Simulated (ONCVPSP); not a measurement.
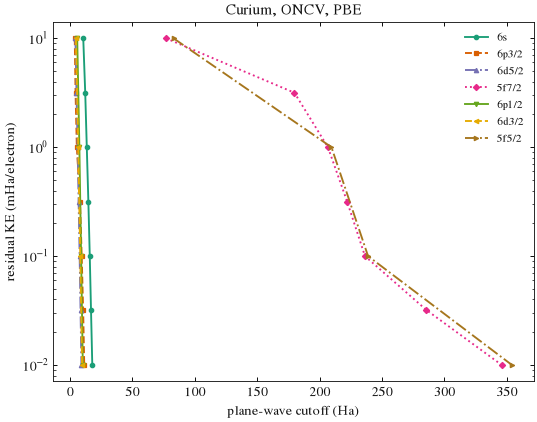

Residual kinetic energy of the pseudo-waves (the first of each channel, and further valence shells) beyond the plane-wave cutoff, as the generator prints it.

Input of ONCVPSP 4.0.1:

```
# ATOM AND REFERENCE CONFIGURATION
# atsym  z   nc   nv     iexc    psfile
  Cm 96.00   13    4        4      upf
#
#   n    l    f
    1    0    2.00
    2    0    2.00
    2    1    6.00
    3    0    2.00
    3    1    6.00
    3    2   10.00
    4    0    2.00
    4    1    6.00
    4    2   10.00
    4    3   14.00
    5    0    2.00
    5    1    6.00
    5    2   10.00
    5    3    7.00
    6    0    2.00
    6    1    6.00
    6    2    1.00
#
# PSEUDOPOTENTIAL AND OPTIMIZATION
# lmax
    3
#
#   l,   rc,      ep,       ncon, nbas, qcut
    0    2.30    0.00    5    8    6.00
    1    2.55    0.00    4    8    5.00
    2    3.45    0.00    4    9    5.30
    3    1.10    0.00    4    8    9.10
#
# LOCAL POTENTIAL
# lloc, lpopt,  rc(5),   dvloc0
    4    5    0.70    0.00
#
# VANDERBILT-KLEINMAN-BYLANDER PROJECTORs
# l, nproj, debl
    0    2    3.50
    1    2    3.90
    2    3    1.70
    3    2    1.70
#
# MODEL CORE CHARGE
# icmod, fcfact, rcfact
    3    2.75    1.55
#
# LOG DERIVATIVE ANALYSIS
# epsh1, epsh2, depsh
   -4.00    5.00    0.02
#
# OUTPUT GRID
# rlmax, drl
    6.00    0.01
#
# TEST CONFIGURATIONS
# ncnf
    4
# nvcnf
#   n    l    f
    5
    5    3    7.00
    6    0    2.00
    6    1    6.00
    6    2    1.00
    7    0    2.00
#
    5
    5    3    7.00
    6    0    2.00
    6    1    6.00
    6    2    1.00
    7    0    1.00
#
    4
    5    3    7.00
    6    0    2.00
    6    1    6.00
    6    2    0.00
#
    5
    5    3    7.00
    6    0    1.00
    6    1    6.00
    6    2    1.00
    7    0    2.00
#
```

Run as:
```bash
oncvpspr.x < Cm.dat > Cm.out
```

Functional and relativity: PBE, fully relativistic.

In the s channel the program set the typed energies aside and used -2.558, 0.050 Ha.

Question: Which cutoffs does the potential need for its occupied states?

Answer: 210 Ha for 1 mHa and 239 Ha for 0.1 mHa per electron. The first is set by 5f5/2.

Question: Read the cutoffs for an error of 1 mHa per electron.

Answer: 5f5/2: 210 Ha; 5f7/2: 207 Ha; 6s: 13 Ha; 6p1/2: 7.5 Ha; 6d3/2: 6.6 Ha; 6d5/2: 6.1 Ha; 6p3/2: 5.5 Ha.

The potential isn't sound: its ghost test gives GHOST(-) flagged for s at -1065.0 eV, p3/2 at -513.7 eV, d5/2 at -194.8 eV, p1/2 at -432.9 eV, d3/2 at -178.9 eV; GHOST(+) flagged for s at -57.7 eV, p3/2 at 103.9 eV (flags above 300 eV left out).

The ONCVPSP run behind this took 9.6 s of wall time on one thread (processor not recorded).
